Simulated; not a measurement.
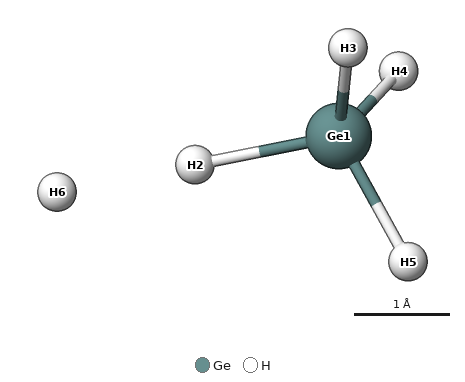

*The starting structure (ball-and-stick view, seen at a tilt; atoms are numbered from 1 in the order of the input). Sticks mark near contacts.*

**Molecular dynamics of GeH₅ (part 1 of 4)**

The run: molecular dynamics of GeH₅, multiplicity 2. Method and program: UKS PBE0-D4/def2-SVP.

It belongs to a series of runs on one base structure; here: dynamics from the highest image of the converged band. Figures and captions count atoms from 1; the log counts them from 0 in places.

## Input file
```yaml
crystal:
  periodic: [false, false, false]
  atoms:
    - { symbol: Ge, position_ang: [0.000149, 0.0, -0.02154] }
    - { symbol: H, position_ang: [-0.000152, 0.0, 1.550173] }
    - { symbol: H, position_ang: [1.452967, 0.0, -0.524567] }
    - { symbol: H, position_ang: [-0.725913, 1.257977, -0.525538] }
    - { symbol: H, position_ang: [-0.725913, -1.257977, -0.525538] }
    - { symbol: H, position_ang: [0.000462, 0.0, 3.058413] }
magnetization:
  spin_polarized: true
  initial_magnetization: 1
basis:
  gaussian: { orbitals: def2-SVP }
hamiltonian:
  xc: pbe0
  dispersion: d4
md:
  timestep: 0.5
  n_steps: 200
  ensemble: nve
  temperature: 100.0
  initial_velocities: maxwell_boltzmann
  seed: 5406
```

Command:
```bash
dft run input.yaml --threads 1 --pin off --max-ram 2048MiB --backend cpu --events-out ev --progress --plain --runs-dir out
```

## Log
```
Engine: dft, aarch64-unknown-linux-gnu
Functional definition: PBE0
  parameter a = 0.25
  parameter kappa = 0.804
  parameter beta = 0.06672455060314922
  exchange = (1 - a)*pbe_x(kappa = kappa, mu = beta*pi^2/3) + a*exact_x
  correlation = pbe_c(beta = beta)
622 factors; integrals over basis functions are off by at most 3.5e-4 eV
mean field evaluation 1: about -56581.7213 eV, gradient 9.5e0 eV
mean field evaluation 2: about -56581.9773 eV, gradient 7.9e0 eV
mean field evaluation 4: about -56582.0930 eV, gradient 3.4e-1 eV
mean field evaluation 8: about -56582.0974 eV, gradient 3.0e-3 eV
mean field -56582.09738256 eV, -2079.3537260859 hartree, gradient 7.2e-5 eV, S^2 0.753395; 0 other end points of the search recorded, 0 dependent functions left out
the calculation of the forces begins
reference -56582.09741003 eV, -2079.3537270955 hartree; 19, 18 occupied and 38, 39 virtual orbitals, 622 factors
md step     0: t =     0.00 fs  T =   100.0 K  F+E_penalty+E_count = -56582.14742331 eV  E_kin = 0.051704 eV  conserved = -56582.09571931 eV  (25 SCF iters)
these checks for a lower state are left out or cut short: starts, cluster_reference, orbital_swaps, neighbouring_geometries, increment
622 factors; integrals over basis functions are off by at most 3.5e-4 eV
mean field evaluation 16: about -56582.0934 eV, gradient 3.2e-1 eV
mean field -56582.09658289 eV, -2079.3536966987 hartree, gradient 1.1e-5 eV, S^2 0.753143; 0 other end points of the search recorded, 0 dependent functions left out
the calculation of the forces begins
reference -56582.09661039 eV, -2079.3536977092 hartree; 19, 18 occupied and 38, 39 virtual orbitals, 622 factors
md step     1: t =     0.50 fs  T =    98.4 K  F+E_penalty+E_count = -56582.14660928 eV  E_kin = 0.050886 eV  conserved = -56582.09572367 eV  (23 SCF iters)
[... from here on the SCF iterations and repeated set-up lines of each step are left out, up to the last step ...]
md step     2: t =     1.00 fs  T =    93.8 K  F+E_penalty+E_count = -56582.14420383 eV  E_kin = 0.048488 eV  conserved = -56582.09571615 eV  (23 SCF iters)
md step     3: t =     1.50 fs  T =    86.4 K  F+E_penalty+E_count = -56582.14036152 eV  E_kin = 0.044665 eV  conserved = -56582.09569643 eV  (23 SCF iters)
md step     4: t =     2.00 fs  T =    76.9 K  F+E_penalty+E_count = -56582.13542722 eV  E_kin = 0.039762 eV  conserved = -56582.09566562 eV  (24 SCF iters)
md step     5: t =     2.50 fs  T =    66.3 K  F+E_penalty+E_count = -56582.12991321 eV  E_kin = 0.034286 eV  conserved = -56582.09562744 eV  (24 SCF iters)
md step     6: t =     3.00 fs  T =    55.8 K  F+E_penalty+E_count = -56582.12443955 eV  E_kin = 0.028852 eV  conserved = -56582.09558766 eV  (23 SCF iters)
md step     7: t =     3.50 fs  T =    46.6 K  F+E_penalty+E_count = -56582.11964395 eV  E_kin = 0.024091 eV  conserved = -56582.09555320 eV  (23 SCF iters)
md step     8: t =     4.00 fs  T =    39.7 K  F+E_penalty+E_count = -56582.11607530 eV  E_kin = 0.020545 eV  conserved = -56582.09553035 eV  (23 SCF iters)
md step     9: t =     4.50 fs  T =    35.9 K  F+E_penalty+E_count = -56582.11409501 eV  E_kin = 0.018571 eV  conserved = -56582.09552368 eV  (19 SCF iters)
md step    10: t =     5.00 fs  T =    35.3 K  F+E_penalty+E_count = -56582.11380915 eV  E_kin = 0.018275 eV  conserved = -56582.09553432 eV  (20 SCF iters)
md step    11: t =     5.50 fs  T =    37.7 K  F+E_penalty+E_count = -56582.11505115 eV  E_kin = 0.019491 eV  conserved = -56582.09555979 eV  (19 SCF iters)
md step    12: t =     6.00 fs  T =    42.2 K  F+E_penalty+E_count = -56582.11741978 eV  E_kin = 0.021825 eV  conserved = -56582.09559460 eV  (22 SCF iters)
md step    13: t =     6.50 fs  T =    47.8 K  F+E_penalty+E_count = -56582.12036289 eV  E_kin = 0.024731 eV  conserved = -56582.09563192 eV  (23 SCF iters)
md step    14: t =     7.00 fs  T =    53.4 K  F+E_penalty+E_count = -56582.12328437 eV  E_kin = 0.027619 eV  conserved = -56582.09566498 eV  (23 SCF iters)
md step    15: t =     7.50 fs  T =    57.9 K  F+E_penalty+E_count = -56582.12564974 eV  E_kin = 0.029961 eV  conserved = -56582.09568861 eV  (23 SCF iters)
md step    16: t =     8.00 fs  T =    60.7 K  F+E_penalty+E_count = -56582.12706782 eV  E_kin = 0.031368 eV  conserved = -56582.09570003 eV  (23 SCF iters)
md step    17: t =     8.50 fs  T =    61.2 K  F+E_penalty+E_count = -56582.12733659 eV  E_kin = 0.031638 eV  conserved = -56582.09569904 eV  (23 SCF iters)
md step    18: t =     9.00 fs  T =    59.5 K  F+E_penalty+E_count = -56582.12645052 eV  E_kin = 0.030764 eV  conserved = -56582.09568701 eV  (23 SCF iters)
md step    19: t =     9.50 fs  T =    55.9 K  F+E_penalty+E_count = -56582.12457805 eV  E_kin = 0.028911 eV  conserved = -56582.09566700 eV  (23 SCF iters)
md step    20: t =    10.00 fs  T =    51.0 K  F+E_penalty+E_count = -56582.12201723 eV  E_kin = 0.026375 eV  conserved = -56582.09564240 eV  (23 SCF iters)
md step    21: t =    10.50 fs  T =    45.5 K  F+E_penalty+E_count = -56582.11914337 eV  E_kin = 0.023527 eV  conserved = -56582.09561646 eV  (23 SCF iters)
md step    22: t =    11.00 fs  T =    40.2 K  F+E_penalty+E_count = -56582.11635732 eV  E_kin = 0.020765 eV  conserved = -56582.09559207 eV  (25 SCF iters)
md step    23: t =    11.50 fs  T =    35.7 K  F+E_penalty+E_count = -56582.11404114 eV  E_kin = 0.018469 eV  conserved = -56582.09557221 eV  (22 SCF iters)
md step    24: t =    12.00 fs  T =    32.8 K  F+E_penalty+E_count = -56582.11252005 eV  E_kin = 0.016963 eV  conserved = -56582.09555657 eV  (19 SCF iters)
md step    25: t =    12.50 fs  T =    31.9 K  F+E_penalty+E_count = -56582.11204342 eV  E_kin = 0.016496 eV  conserved = -56582.09554694 eV  (20 SCF iters)
md step    26: t =    13.00 fs  T =    33.3 K  F+E_penalty+E_count = -56582.11276593 eV  E_kin = 0.017222 eV  conserved = -56582.09554364 eV  (20 SCF iters)
md step    27: t =    13.50 fs  T =    37.1 K  F+E_penalty+E_count = -56582.11474118 eV  E_kin = 0.019194 eV  conserved = -56582.09554688 eV  (20 SCF iters)
md step    28: t =    14.00 fs  T =    43.3 K  F+E_penalty+E_count = -56582.11791930 eV  E_kin = 0.022363 eV  conserved = -56582.09555649 eV  (24 SCF iters)
md step    29: t =    14.50 fs  T =    51.4 K  F+E_penalty+E_count = -56582.12214853 eV  E_kin = 0.026576 eV  conserved = -56582.09557225 eV  (24 SCF iters)
md step    30: t =    15.00 fs  T =    61.1 K  F+E_penalty+E_count = -56582.12717895 eV  E_kin = 0.031586 eV  conserved = -56582.09559295 eV  (24 SCF iters)
md step    31: t =    15.50 fs  T =    71.7 K  F+E_penalty+E_count = -56582.13267462 eV  E_kin = 0.037055 eV  conserved = -56582.09561945 eV  (24 SCF iters)
md step    32: t =    16.00 fs  T =    82.3 K  F+E_penalty+E_count = -56582.13822326 eV  E_kin = 0.042574 eV  conserved = -56582.09564961 eV  (24 SCF iters)
md step    33: t =    16.50 fs  T =    92.2 K  F+E_penalty+E_count = -56582.14336288 eV  E_kin = 0.047682 eV  conserved = -56582.09568125 eV  (23 SCF iters)
md step    34: t =    17.00 fs  T =   100.4 K  F+E_penalty+E_count = -56582.14761650 eV  E_kin = 0.051905 eV  conserved = -56582.09571132 eV  (23 SCF iters)
md step    35: t =    17.50 fs  T =   106.0 K  F+E_penalty+E_count = -56582.15054136 eV  E_kin = 0.054805 eV  conserved = -56582.09573587 eV  (23 SCF iters)
md step    36: t =    18.00 fs  T =   108.4 K  F+E_penalty+E_count = -56582.15179041 eV  E_kin = 0.056040 eV  conserved = -56582.09575034 eV  (24 SCF iters)
md step    37: t =    18.50 fs  T =   107.2 K  F+E_penalty+E_count = -56582.15118053 eV  E_kin = 0.055430 eV  conserved = -56582.09575084 eV  (24 SCF iters)
md step    38: t =    19.00 fs  T =   102.5 K  F+E_penalty+E_count = -56582.14875277 eV  E_kin = 0.053018 eV  conserved = -56582.09573461 eV  (24 SCF iters)
md step    39: t =    19.50 fs  T =    95.0 K  F+E_penalty+E_count = -56582.14480919 eV  E_kin = 0.049108 eV  conserved = -56582.09570159 eV  (24 SCF iters)
md step    40: t =    20.00 fs  T =    85.6 K  F+E_penalty+E_count = -56582.13990662 eV  E_kin = 0.044251 eV  conserved = -56582.09565605 eV  (24 SCF iters)
md step    41: t =    20.50 fs  T =    75.8 K  F+E_penalty+E_count = -56582.13479146 eV  E_kin = 0.039186 eV  conserved = -56582.09560528 eV  (24 SCF iters)
md step    42: t =    21.00 fs  T =    67.2 K  F+E_penalty+E_count = -56582.13028074 eV  E_kin = 0.034721 eV  conserved = -56582.09555938 eV  (23 SCF iters)
md step    43: t =    21.50 fs  T =    61.1 K  F+E_penalty+E_count = -56582.12710529 eV  E_kin = 0.031577 eV  conserved = -56582.09552848 eV  (23 SCF iters)
md step    44: t =    22.00 fs  T =    58.5 K  F+E_penalty+E_count = -56582.12575411 eV  E_kin = 0.030234 eV  conserved = -56582.09551985 eV  (24 SCF iters)
md step    45: t =    22.50 fs  T =    59.6 K  F+E_penalty+E_count = -56582.12636383 eV  E_kin = 0.030828 eV  conserved = -56582.09553557 eV  (19 SCF iters)
md step    46: t =    23.00 fs  T =    64.0 K  F+E_penalty+E_count = -56582.12868800 eV  E_kin = 0.033116 eV  conserved = -56582.09557179 eV  (19 SCF iters)
md step    47: t =    23.50 fs  T =    70.7 K  F+E_penalty+E_count = -56582.13215704 eV  E_kin = 0.036537 eV  conserved = -56582.09561976 eV  (22 SCF iters)
md step    48: t =    24.00 fs  T =    78.0 K  F+E_penalty+E_count = -56582.13601115 eV  E_kin = 0.040342 eV  conserved = -56582.09566870 eV  (22 SCF iters)
md step    49: t =    24.50 fs  T =    84.6 K  F+E_penalty+E_count = -56582.13946673 eV  E_kin = 0.043758 eV  conserved = -56582.09570873 eV  (22 SCF iters)
md step    50: t =    25.00 fs  T =    89.2 K  F+E_penalty+E_count = -56582.14187177 eV  E_kin = 0.046139 eV  conserved = -56582.09573312 eV  (23 SCF iters)
md step    51: t =    25.50 fs  T =    91.0 K  F+E_penalty+E_count = -56582.14281462 eV  E_kin = 0.047076 eV  conserved = -56582.09573901 eV  (23 SCF iters)
md step    52: t =    26.00 fs  T =    89.8 K  F+E_penalty+E_count = -56582.14217167 eV  E_kin = 0.046444 eV  conserved = -56582.09572747 eV  (23 SCF iters)
md step    53: t =    26.50 fs  T =    85.9 K  F+E_penalty+E_count = -56582.14009559 eV  E_kin = 0.044393 eV  conserved = -56582.09570231 eV  (23 SCF iters)
md step    54: t =    27.00 fs  T =    79.9 K  F+E_penalty+E_count = -56582.13696015 eV  E_kin = 0.041292 eV  conserved = -56582.09566838 eV  (23 SCF iters)
md step    55: t =    27.50 fs  T =    72.8 K  F+E_penalty+E_count = -56582.13328302 eV  E_kin = 0.037652 eV  conserved = -56582.09563108 eV  (22 SCF iters)
md step    56: t =    28.00 fs  T =    65.9 K  F+E_penalty+E_count = -56582.12964235 eV  E_kin = 0.034047 eV  conserved = -56582.09559510 eV  (22 SCF iters)
md step    57: t =    28.50 fs  T =    60.0 K  F+E_penalty+E_count = -56582.12660174 eV  E_kin = 0.031038 eV  conserved = -56582.09556419 eV  (22 SCF iters)
md step    58: t =    29.00 fs  T =    56.3 K  F+E_penalty+E_count = -56582.12464896 eV  E_kin = 0.029108 eV  conserved = -56582.09554112 eV  (20 SCF iters)
md step    59: t =    29.50 fs  T =    55.4 K  F+E_penalty+E_count = -56582.12415077 eV  E_kin = 0.028623 eV  conserved = -56582.09552775 eV  (21 SCF iters)
md step    60: t =    30.00 fs  T =    57.6 K  F+E_penalty+E_count = -56582.12532178 eV  E_kin = 0.029797 eV  conserved = -56582.09552511 eV  (20 SCF iters)
md step    61: t =    30.50 fs  T =    63.2 K  F+E_penalty+E_count = -56582.12820612 eV  E_kin = 0.032672 eV  conserved = -56582.09553366 eV  (23 SCF iters)
md step    62: t =    31.00 fs  T =    71.8 K  F+E_penalty+E_count = -56582.13266951 eV  E_kin = 0.037116 eV  conserved = -56582.09555325 eV  (23 SCF iters)
md step    63: t =    31.50 fs  T =    82.8 K  F+E_penalty+E_count = -56582.13840244 eV  E_kin = 0.042819 eV  conserved = -56582.09558301 eV  (23 SCF iters)
md step    64: t =    32.00 fs  T =    95.4 K  F+E_penalty+E_count = -56582.14493658 eV  E_kin = 0.049316 eV  conserved = -56582.09562107 eV  (23 SCF iters)
md step    65: t =    32.50 fs  T =   108.3 K  F+E_penalty+E_count = -56582.15167758 eV  E_kin = 0.056013 eV  conserved = -56582.09566424 eV  (24 SCF iters)
md step    66: t =    33.00 fs  T =   120.4 K  F+E_penalty+E_count = -56582.15795812 eV  E_kin = 0.062250 eV  conserved = -56582.09570788 eV  (24 SCF iters)
md step    67: t =    33.50 fs  T =   130.3 K  F+E_penalty+E_count = -56582.16311275 eV  E_kin = 0.067367 eV  conserved = -56582.09574592 eV  (24 SCF iters)
md step    68: t =    34.00 fs  T =   136.9 K  F+E_penalty+E_count = -56582.16657243 eV  E_kin = 0.070800 eV  conserved = -56582.09577212 eV  (24 SCF iters)
md step    69: t =    34.50 fs  T =   139.6 K  F+E_penalty+E_count = -56582.16796605 eV  E_kin = 0.072186 eV  conserved = -56582.09577999 eV  (24 SCF iters)
md step    70: t =    35.00 fs  T =   138.2 K  F+E_penalty+E_count = -56582.16721444 eV  E_kin = 0.071449 eV  conserved = -56582.09576559 eV  (24 SCF iters)
md step    71: t =    35.50 fs  T =   133.2 K  F+E_penalty+E_count = -56582.16458771 eV  E_kin = 0.068859 eV  conserved = -56582.09572889 eV  (24 SCF iters)
md step    72: t =    36.00 fs  T =   125.8 K  F+E_penalty+E_count = -56582.16070081 eV  E_kin = 0.065026 eV  conserved = -56582.09567488 eV  (24 SCF iters)
md step    73: t =    36.50 fs  T =   117.6 K  F+E_penalty+E_count = -56582.15642962 eV  E_kin = 0.060816 eV  conserved = -56582.09561381 eV  (24 SCF iters)
md step    74: t =    37.00 fs  T =   110.6 K  F+E_penalty+E_count = -56582.15274897 eV  E_kin = 0.057190 eV  conserved = -56582.09555920 eV  (23 SCF iters)
md step    75: t =    37.50 fs  T =   106.4 K  F+E_penalty+E_count = -56582.15052289 eV  E_kin = 0.054999 eV  conserved = -56582.09552428 eV  (22 SCF iters)
md step    76: t =    38.00 fs  T =   106.0 K  F+E_penalty+E_count = -56582.15030108 eV  E_kin = 0.054783 eV  conserved = -56582.09551796 eV  (22 SCF iters)
md step    77: t =    38.50 fs  T =   109.5 K  F+E_penalty+E_count = -56582.15218262 eV  E_kin = 0.056641 eV  conserved = -56582.09554184 eV  (22 SCF iters)
md step    78: t =    39.00 fs  T =   116.4 K  F+E_penalty+E_count = -56582.15579170 eV  E_kin = 0.060202 eV  conserved = -56582.09558966 eV  (22 SCF iters)
md step    79: t =    39.50 fs  T =   125.2 K  F+E_penalty+E_count = -56582.16037386 eV  E_kin = 0.064724 eV  conserved = -56582.09564945 eV  (23 SCF iters)
md step    80: t =    40.00 fs  T =   134.0 K  F+E_penalty+E_count = -56582.16498081 eV  E_kin = 0.069274 eV  conserved = -56582.09570706 eV  (21 SCF iters)
md step    81: t =    40.50 fs  T =   141.1 K  F+E_penalty+E_count = -56582.16868747 eV  E_kin = 0.072937 eV  conserved = -56582.09575054 eV  (21 SCF iters)
md step    82: t =    41.00 fs  T =   145.1 K  F+E_penalty+E_count = -56582.17078021 eV  E_kin = 0.075008 eV  conserved = -56582.09577264 eV  (22 SCF iters)
md step    83: t =    41.50 fs  T =   145.3 K  F+E_penalty+E_count = -56582.17087558 eV  E_kin = 0.075104 eV  conserved = -56582.09577134 eV  (22 SCF iters)
md step    84: t =    42.00 fs  T =   141.6 K  F+E_penalty+E_count = -56582.16895645 eV  E_kin = 0.073207 eV  conserved = -56582.09574935 eV  (22 SCF iters)
md step    85: t =    42.50 fs  T =   134.7 K  F+E_penalty+E_count = -56582.16533517 eV  E_kin = 0.069623 eV  conserved = -56582.09571248 eV  (22 SCF iters)
md step    86: t =    43.00 fs  T =   125.5 K  F+E_penalty+E_count = -56582.16056761 eV  E_kin = 0.064900 eV  conserved = -56582.09566740 eV  (21 SCF iters)
md step    87: t =    43.50 fs  T =   115.5 K  F+E_penalty+E_count = -56582.15534675 eV  E_kin = 0.059726 eV  conserved = -56582.09562101 eV  (21 SCF iters)
md step    88: t =    44.00 fs  T =   106.0 K  F+E_penalty+E_count = -56582.15039512 eV  E_kin = 0.054816 eV  conserved = -56582.09557904 eV  (24 SCF iters)
md step    89: t =    44.50 fs  T =    98.3 K  F+E_penalty+E_count = -56582.14637244 eV  E_kin = 0.050827 eV  conserved = -56582.09554589 eV  (19 SCF iters)
md step    90: t =    45.00 fs  T =    93.4 K  F+E_penalty+E_count = -56582.14380414 eV  E_kin = 0.048280 eV  conserved = -56582.09552449 eV  (21 SCF iters)
md step    91: t =    45.50 fs  T =    91.9 K  F+E_penalty+E_count = -56582.14303200 eV  E_kin = 0.047516 eV  conserved = -56582.09551640 eV  (20 SCF iters)
md step    92: t =    46.00 fs  T =    94.1 K  F+E_penalty+E_count = -56582.14418593 eV  E_kin = 0.048664 eV  conserved = -56582.09552223 eV  (21 SCF iters)
md step    93: t =    46.50 fs  T =    99.9 K  F+E_penalty+E_count = -56582.14717398 eV  E_kin = 0.051632 eV  conserved = -56582.09554158 eV  (20 SCF iters)
md step    94: t =    47.00 fs  T =   108.5 K  F+E_penalty+E_count = -56582.15168992 eV  E_kin = 0.056117 eV  conserved = -56582.09557292 eV  (22 SCF iters)
md step    95: t =    47.50 fs  T =   119.2 K  F+E_penalty+E_count = -56582.15723846 eV  E_kin = 0.061625 eV  conserved = -56582.09561358 eV  (22 SCF iters)
md step    96: t =    48.00 fs  T =   130.6 K  F+E_penalty+E_count = -56582.16318008 eV  E_kin = 0.067520 eV  conserved = -56582.09565963 eV  (23 SCF iters)
md step    97: t =    48.50 fs  T =   141.4 K  F+E_penalty+E_count = -56582.16879737 eV  E_kin = 0.073092 eV  conserved = -56582.09570562 eV  (23 SCF iters)
md step    98: t =    49.00 fs  T =   150.2 K  F+E_penalty+E_count = -56582.17338296 eV  E_kin = 0.077638 eV  conserved = -56582.09574480 eV  (25 SCF iters)
md step    99: t =    49.50 fs  T =   155.8 K  F+E_penalty+E_count = -56582.17634532 eV  E_kin = 0.080575 eV  conserved = -56582.09577032 eV  (23 SCF iters)
md step   100: t =    50.00 fs  T =   157.7 K  F+E_penalty+E_count = -56582.17731826 eV  E_kin = 0.081542 eV  conserved = -56582.09577586 eV  (23 SCF iters)
md step   101: t =    50.50 fs  T =   155.7 K  F+E_penalty+E_count = -56582.17625557 eV  E_kin = 0.080498 eV  conserved = -56582.09575771 eV  (23 SCF iters)
md step   102: t =    51.00 fs  T =   150.4 K  F+E_penalty+E_count = -56582.17348230 eV  E_kin = 0.077765 eV  conserved = -56582.09571687 eV  (23 SCF iters)
md step   103: t =    51.50 fs  T =   143.2 K  F+E_penalty+E_count = -56582.16967499 eV  E_kin = 0.074015 eV  conserved = -56582.09565962 eV  (23 SCF iters)
md step   104: t =    52.00 fs  T =   135.7 K  F+E_penalty+E_count = -56582.16575723 eV  E_kin = 0.070160 eV  conserved = -56582.09559757 eV  (22 SCF iters)
md step   105: t =    52.50 fs  T =   129.9 K  F+E_penalty+E_count = -56582.16271721 eV  E_kin = 0.067172 eV  conserved = -56582.09554506 eV  (22 SCF iters)
md step   106: t =    53.00 fs  T =   127.4 K  F+E_penalty+E_count = -56582.16138494 eV  E_kin = 0.065870 eV  conserved = -56582.09551537 eV  (20 SCF iters)
md step   107: t =    53.50 fs  T =   129.0 K  F+E_penalty+E_count = -56582.16222841 eV  E_kin = 0.066712 eV  conserved = -56582.09551651 eV  (19 SCF iters)
md step   108: t =    54.00 fs  T =   134.8 K  F+E_penalty+E_count = -56582.16523100 eV  E_kin = 0.069683 eV  conserved = -56582.09554845 eV  (19 SCF iters)
```

Run time: the PBE0-D4/def2-SVP dynamics run behind this (6 atoms in its input) took 6.1 min of wall time on one thread of Arm Neoverse V1, with a peak memory of 0.13 GiB. The host was shared with other jobs. The program was a development build.
